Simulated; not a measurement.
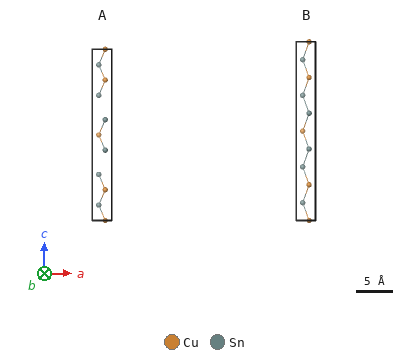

Two geometries of crystalline Cu$_{2}$Sn$_{3}$ (a generated structure, set up in P-6m2) (coarse preliminary run), drawn at one scale. One is the start of a relaxation, the other its converged end. A ball-and-stick model of the cell of the calculation, seen along the b axis.

Theory: DFT PBE, scalar-relativistic, plane waves, PAW. (plane-wave cutoff 420 eV; k-point mesh 6 × 6 × 1; occupations gaussian; smearing width 0.1 eV; no spin polarisation; cell and atoms relaxed; force threshold 0.04 eV/Å; at most 70 steps)

### Which one is relaxed?

Structure A is the relaxed one. The largest moves relative to the cell, 0.75 Å, are those of Sn atoms. Largest moves by element: Sn 0.75 Å, Cu 0.50 Å. Cell: a = b 3.161 → 3.194 Å (+1.1 %), c 25.369 → 24.300 Å (−4.2 %). Volume −2.2 %. Some distances before and after: Sn–Sn 3.125 → 3.917 Å, Cu–Sn 3.125 → 2.841 Å, Cu–Sn 3.125 → 2.869 Å, Sn–Sn 3.161 → 3.194 Å. The space group stays P-6m2 (No. 187). The energy falls by 226 meV per atom in 5 accepted moves (6 points after the start). The largest force component goes from 2.2 to 0.012 eV/Å. Pressure: −0.46 GPa at the start and 0.19 GPa at the end. The SCF was repeated once at an unchanged geometry on a basis and grid sized afresh for the cell, which shifted the energy by 0.2 meV per atom at most.

Timing: the PBE cell relaxation behind this (10 atoms in its input) took 2.8 min on one thread of AMD EPYC (Zen 3), with a peak memory of 0.57 GiB. The command was `dft run input.yaml --threads 1 --pin off --max-ram 2560MiB --backend cpu --events-out ev --progress --plain --runs-dir out`. The host was shared, so the time is rough. The program was a development build.
